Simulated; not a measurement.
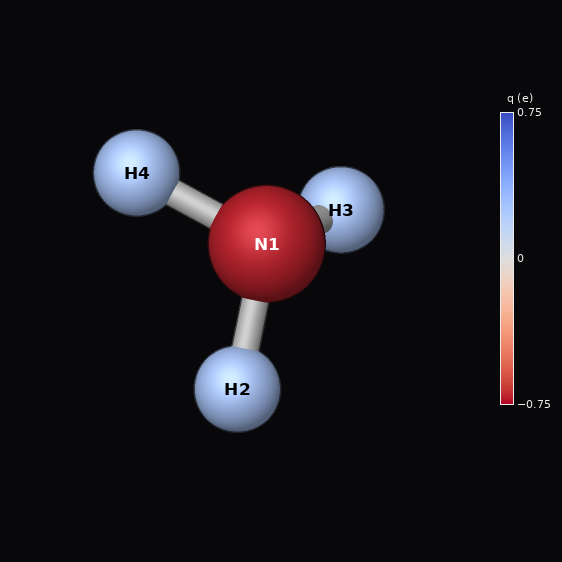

Atoms are coloured by their Mulliken charges. The computed structure is the end point of a PBE0-D4/def2-TZVP optimisation. Method: RKS PBE0-D4/def2-TZVP.

List the Mulliken charges.

```csv
atom,value (e)
N1,−0.70
H2,0.23
H3,0.23
H4,0.23
```

Mulliken values depend strongly on the basis set and can even reverse the polarity of a bond.

Timing: the PBE0-D4/def2-TZVP relaxation behind this (4 atoms in its input) took 1.8 s (wall time) on 4 threads of Intel Xeon at 2.5 GHz. The host was shared with other jobs. The program was a development build.
